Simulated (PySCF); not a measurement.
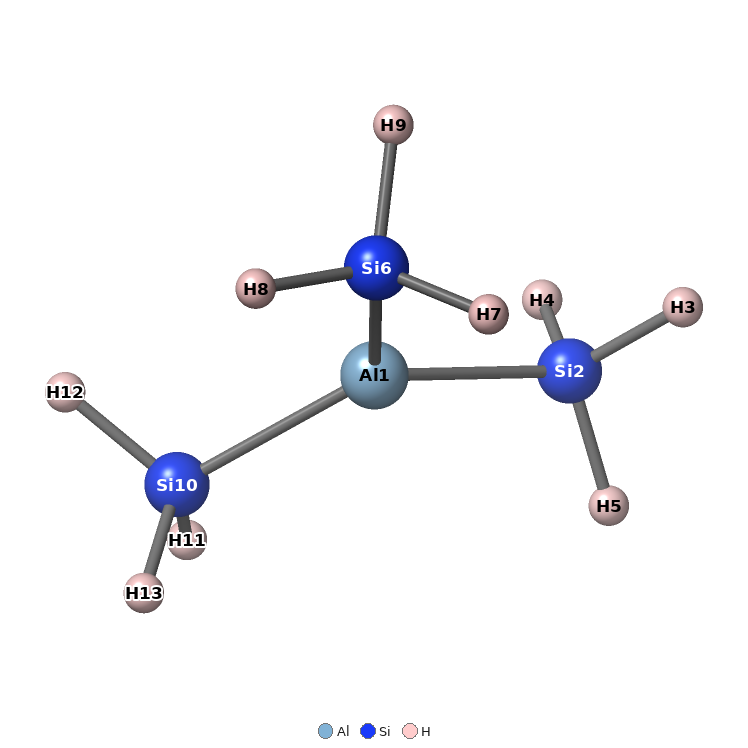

The geometry was computed by an optimisation with PBE0-D3(BJ)/def2-SVP. No frequency run is at hand to confirm it as a minimum. Properties computed with B3LYP/pcJ-1 indirect spin-spin coupling, non-relativistic, gas phase (PySCF 2.14.0). Isotopes: 27Al, 1H, 29Si.

Give the spin–spin coupling constants of these pairs, with the number of bonds between them: Al1/Si10, Si10/H13, Si2/H11, H3/Si6, Si6/H11, H7/Si10, H9/Si10.

```csv
pair,bonds apart,J (Hz)
"Al1, Si10",1,−102.0
"Si10, H13",1,−195.2
"Si2, H11",3,1.0
"H3, Si6",3,1.0
"Si6, H11",3,−12.3
"H7, Si10",3,−6.2
"H9, Si10",3,−4.1
```

The B3LYP/pcJ-1 indirect spin-spin coupling run behind this (13 atoms in its input) took 42 s of wall time on one thread of Arm Neoverse V1, with a peak memory of 0.95 GiB. The host was shared with other jobs, which can slow a run.
